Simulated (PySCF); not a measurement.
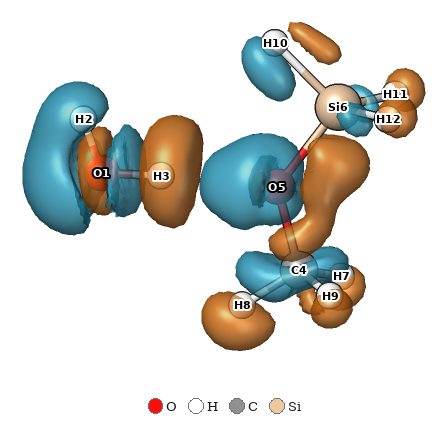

*CH8O2Si, SMILES `O.CO[SiH3]`. Density of the complex less the densities of the two fragments at the same geometry, ±0.003 e/Å³ (light blue: gain, orange: loss). Fragment A: H2O (atoms 1–3); fragment B: SiH6CO.*

Method: B3LYP/6-311G**; geometry: GFN2-xTB; program: PySCF.

Input script:

```python
import numpy as np
from pyscf import gto, scf, dft
from pyscf.scf import atom_ks, atom_hf
from scipy.linalg import block_diag
from pyscf.dispersion import dftd3

def solve(mol, dm0=None, hcore=None):
    mf = (dft.UKS if mol.spin else dft.RKS)(mol, xc='b3lyp')
    mf.grids.level = 3
    mf = mf.density_fit(auxbasis='def2-universal-jkfit')
    mf.conv_tol, mf.max_cycle = 1e-8, 80
    if hcore is not None:
        mf.get_hcore = lambda *args: hcore
    mf.kernel(dm0)
    if not mf.converged:
        mf = mf.newton().run(mf.mo_coeff, mf.mo_occ, max_cycle=30)
    assert mf.converged, 'SCF not converged'
    return mf

mol = gto.M(atom='''
O     -2.66215     0.51173    -0.03828
H     -2.70149     1.44198     0.18928
H     -1.72871     0.26645    -0.01197
C      0.10396    -1.70328    -0.00917
O      0.09825    -0.30643     0.06873
Si     1.35914     0.71887    -0.01336
H      0.55541    -2.03685    -0.94588
H     -0.92926    -2.04836     0.03544
H      0.66501    -2.13208     0.82395
H      0.63097     1.96765     0.14780
H      2.04698     0.59720    -1.30032
H      2.32059     0.45710     1.06016
''', basis='6-311g**', charge=0, spin=0, verbose=4)
mol_a = gto.M(atom='''
O     -2.66215     0.51173    -0.03828
H     -2.70149     1.44198     0.18928
H     -1.72871     0.26645    -0.01197
ghost-C      0.10396    -1.70328    -0.00917
ghost-O      0.09825    -0.30643     0.06873
ghost-Si     1.35914     0.71887    -0.01336
ghost-H      0.55541    -2.03685    -0.94588
ghost-H     -0.92926    -2.04836     0.03544
ghost-H      0.66501    -2.13208     0.82395
ghost-H      0.63097     1.96765     0.14780
ghost-H      2.04698     0.59720    -1.30032
ghost-H      2.32059     0.45710     1.06016
''', basis='6-311g**', charge=0, spin=0, verbose=4)
mol_b = gto.M(atom='''
ghost-O     -2.66215     0.51173    -0.03828
ghost-H     -2.70149     1.44198     0.18928
ghost-H     -1.72871     0.26645    -0.01197
C      0.10396    -1.70328    -0.00917
O      0.09825    -0.30643     0.06873
Si     1.35914     0.71887    -0.01336
H      0.55541    -2.03685    -0.94588
H     -0.92926    -2.04836     0.03544
H      0.66501    -2.13208     0.82395
H      0.63097     1.96765     0.14780
H      2.04698     0.59720    -1.30032
H      2.32059     0.45710     1.06016
''', basis='6-311g**', charge=0, spin=0, verbose=4)
ab, a, b = solve(mol), solve(mol_a), solve(mol_b)
e_int = ab.e_tot - a.e_tot - b.e_tot
print('counterpoise-corrected interaction energy / kcal/mol', e_int * 627.5095)
def disp(atoms, charge):
    m = gto.M(atom=atoms, charge=charge, basis='sto-3g', spin=None, unit='Bohr', verbose=0)
    return dftd3.DFTD3Dispersion(m, xc='b3lyp', version='d3bj').get_dispersion()['energy']
e_disp = disp(mol._atom, mol.charge) - disp(mol._atom[:3], mol_a.charge) - disp(mol._atom[3:], mol_b.charge)
print('D3(BJ) part / kcal/mol', e_disp * 627.5095)
# spherically averaged free atoms, for the promolecule
atm = atom_ks.get_atm_nrks(mol, xc='b3lyp')
pro = block_diag(*[(atm[a[0]][2] * atm[a[0]][3]) @ atm[a[0]][2].T for a in mol._atom])
np.savez('result.npz', e_int=e_int, e_disp=e_disp, dm_a=a.make_rdm1(), dm_b=b.make_rdm1(), c=ab.mo_coeff, occ=ab.mo_occ, eps=ab.mo_energy, pro=pro, d=[f.dip_moment(verbose=0) for f in (ab, a, b)])
```

Run with:

```sh
OMP_NUM_THREADS=1 python input.py
```

The run took 33 s on 1 thread of Arm Neoverse V2 (shared host), peak memory 0.59 GiB.

Partitions, critical points and surface values were worked out afterwards from this run's density.

**How is the density rearranged on binding?**

Hirshfeld charges show 0.023 e passing from B to A. By Hirshfeld charges, electrons gather most on O1 (−0.026 e) and leave H3 most (+0.013 e); 0.09 e is displaced in all, which induces a dipole of 0.71 D.

**What is the interaction energy, and which contacts carry it?**

The counterpoise-corrected interaction energy of the frozen fragments is −3.8 kcal/mol without dispersion correction and −5.4 kcal/mol with D3(BJ). The pair geometry is semi-empirical, not a minimum at this level. Contacts: H3···O5, hydrogen bond, 1.92 Å, ρ = 0.026 a.u. The pose is a local one from a semi-empirical search, not shown to be the most stable.
